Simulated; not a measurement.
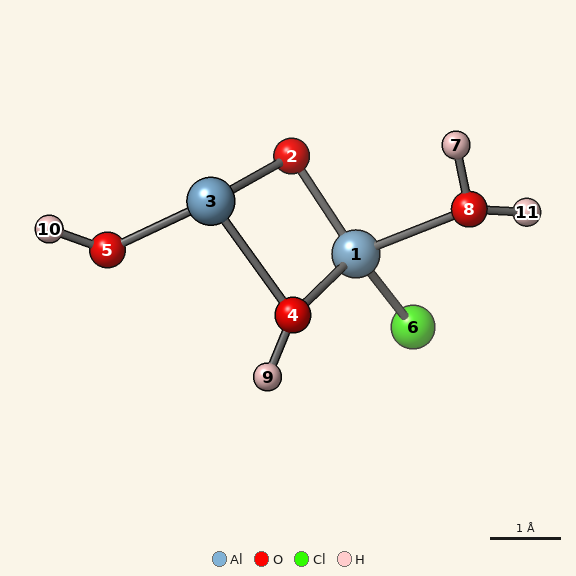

Orthographic view. Distant atoms are faded towards the background colour. Charge 0, doublet. The computed structure is the end point of a PBE0-D4/def2-TZVP optimisation.

Give the geometry as a Z-matrix, atoms in numerical order, with these reference atoms: 2 to 1; 3 to 2, 1; 4 to 1, 2, 3; 5 to 3, 2, 1; 6 to 1, 2, 3; 7 to 1, 2, 3; 8 to 7, 1, 2; 9 to 4, 1, 2; 10 to 5, 3, 2; 11 to 8, 7, 1.

```
Al 
O    1   1.691
Al   2   1.765   1    97.8
O    1   1.775   2    92.5   3    -5.0
O    3   1.723   2   120.3   1   -91.7
Cl   1   2.103   2   136.2   3   135.1
H    1   2.373   2    74.2   3  -113.2
O    7   0.969   1    51.8   2   177.6
H    4   0.958   1   129.9   2   134.1
H    5   0.956   3   120.5   2  -127.0
H    8   0.964   7   109.8   1   128.8
```

Timing: the PBE0-D4/def2-TZVP run behind this (11 atoms in its input) needed 75 s of wall time on one NVIDIA H100 GPU, with 4 threads of AMD EPYC 7R13. The host and GPU were shared with other jobs. The program was a development build.
